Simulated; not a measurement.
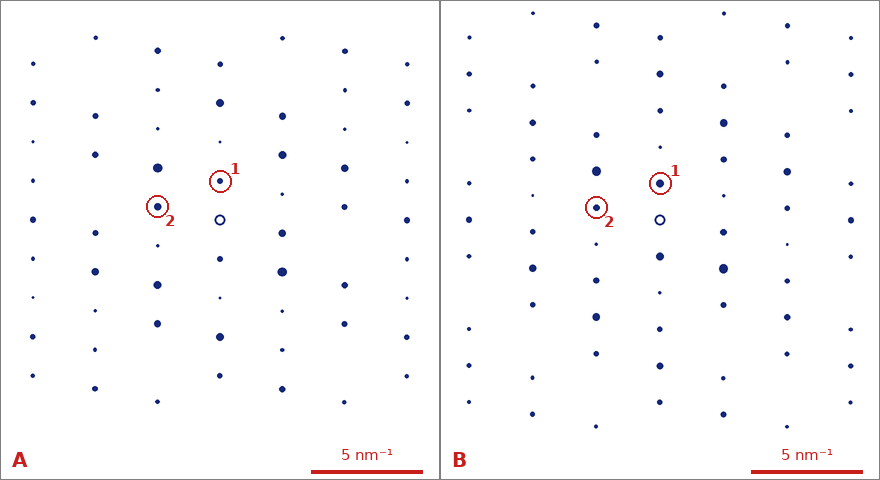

Kinematic electron diffraction patterns (300 kV, B = 0.5 Å², same scale) along [1-10] of the run's own cell, for the start and the end of one relaxation of PbSe2 with DFT PBE, scalar-relativistic, plane waves, PAW. k mesh 10×10×10. The start is a generated model structure, and the relaxation ends in the nearest stationary point of its symmetry, not necessarily the ground state. Spot 1 is -1 -1 -1 and spot 2 is 0 0 -1 in both.

Start structure:

```yaml
crystal:
  lattice:
    - [2.01061, 1.16082, 6.07882]
    - [-2.01061, 1.16082, 6.07882]
    - [0.00000, -2.32165, 6.07882]
  atoms:
    - { symbol: Pb, position: [0.00000, 0.00000, 0.00000] }
    - { symbol: Se, position: [0.25200, 0.25200, 0.25200] }
    - { symbol: Se, position: [0.74800, 0.74800, 0.74800] }
```

Which pattern belongs to the start structure, and which to the relaxed one?

Answer. B is the start: its cell gives d(1) = 6.079 Å, d(2) = 3.421 Å and an angle of 79.2°. A is the relaxed structure, with d(1) = 5.684 Å (-6.5 %), d(2) = 3.480 Å (+1.7 %) and 78.2°.

Name reflections whose intensity changes strongly on relaxation.

Answer. 4 4 3 fades out of sight; 3 3 4, 4 4 2 come into sight; 2 2 3 goes from 17 to 0.67 % of the strongest spot; 3 3 1 goes from 8.3 to 0.52 % of the strongest spot; 4 4 5 goes from 3.8 to 22 % of the strongest spot.

Summarise the relaxation behind the change.

Answer. The volume changed by -2.5 % to 27.65 Å³ an atom; with the mean shift removed, the atoms moved by up to 0.35 Å relative to the cell (Se most); the space group stayed R-3m (No. 166); the free energy fell by 110 meV an atom. Relaxed cell: a = 6.159 Å, b = 6.159 Å, c = 6.159 Å, α = 38.94°, β = 38.94°, γ = 38.94°.

The PBE cell relaxation behind this (3 atoms in its input) took 60 s on 2 threads of Arm Neoverse V2, with a peak memory of 0.52 GiB. Command: `dft run input.yaml --threads 2 --pin off --max-ram 2662MiB --backend cpu --events-out ev --progress --plain --runs-dir out`. The host was shared with other jobs. The program was a development build.
